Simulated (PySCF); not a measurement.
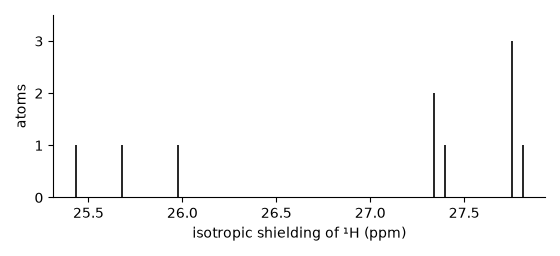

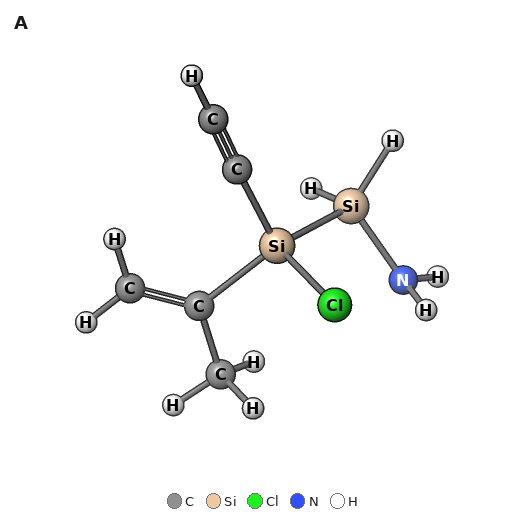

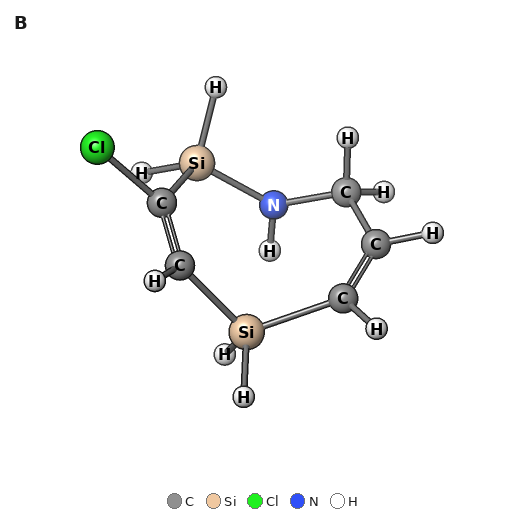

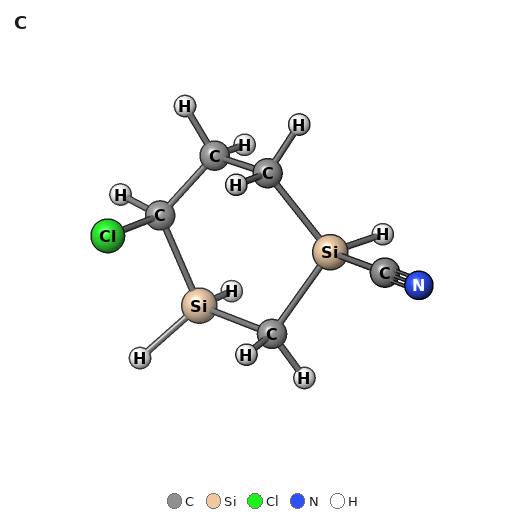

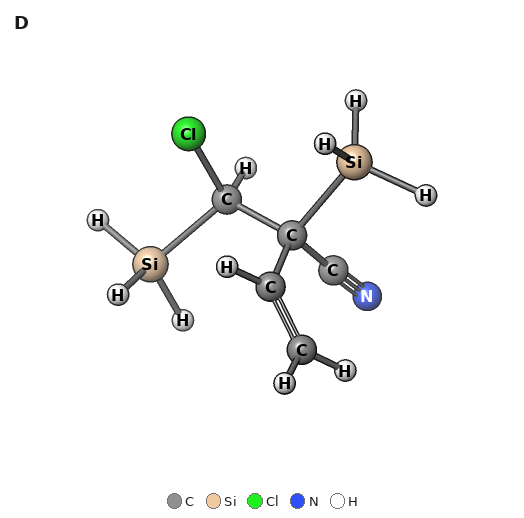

The sticks are computed shieldings of one of the molecules, for one fixed geometry (GFN2-xTB) with near-equal lines merged to their mean. Low shielding means a high chemical shift. Method: GIAO PBE0/pcSseg-1 NMR shielding, non-relativistic, gas phase (PySCF 2.14.0).

### Which molecule gives this pattern?

D, `C=C[C@@]([SiH3])(C#N)[C@@H]([SiH3])Cl`. Its 10 H atoms give lines at 25.43, 25.68, 25.98, 27.34 (2 atoms), 27.40, 27.75 (3 atoms), 27.81 ppm.

The geometry is semi-empirical. Around Si such bond lengths and angles can be off by a tenth of an ångström or more and by several degrees, and values that hang on the shape move with them.

Cost: 4 timed runs behind this (PBE0/pcSseg-1 NMR shielding; inputs of 19 atoms) took 90 s to 1.9 min of wall time each, on one thread of Arm Neoverse N1. The hosts were shared with other jobs, which can slow a run.
